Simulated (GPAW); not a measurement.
# Band structures of CdBr₂ and CdI₂

CdBr₂ and CdI₂ in single layers of one structure, both from an LDA calculation by GPAW. They differ in one element alone, Br and I, which stand in one column of the periodic table. Each panel has its zero at its own valence-band top.

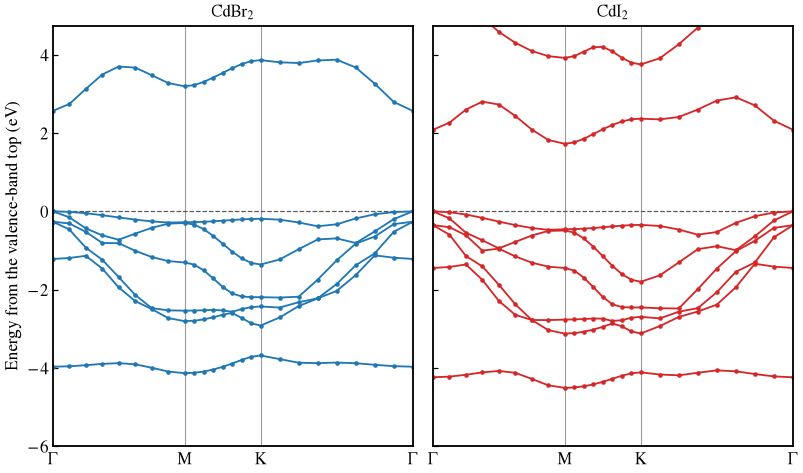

| compound | a (Å) | gap on the path (eV) | kind | valence top | conduction bottom |
| --- | --- | --- | --- | --- | --- |
| CdBr₂ | 3.76 | 2.57 | direct | Γ | Γ |
| CdI₂ | 4.04 | 1.73 | indirect | Γ | M |

From CdBr₂ to CdI₂ the gap falls, from 2.57 to 1.73 eV. CdBr₂ is direct and CdI₂ is indirect. Spin–orbit coupling is left out, which matters most for the heaviest of them.

Wall times in the study that this comes from, which may hold more runs than are used here (GPAW, LDA, 3 atoms, cutoff 450 eV), on shared hosts:

| run | formula | k-mesh | hardware | wall time |
| --- | --- | --- | --- | --- |
| SCF | CdBr2 | 9×9×1 | 8 MPI ranks of Arm Neoverse V1 | 5.4 s |
| bands | CdBr2 | – | 8 MPI ranks of Arm Neoverse V1 | 8.3 s |
| SCF | CdI2 | 9×9×1 | 4 MPI ranks of Arm Neoverse V1 | 6.5 s |
| bands | CdI2 | – | 4 MPI ranks of Arm Neoverse V1 | 11 s |

Each time is that of one step. Some steps read the files of earlier runs, which need not all be listed here.
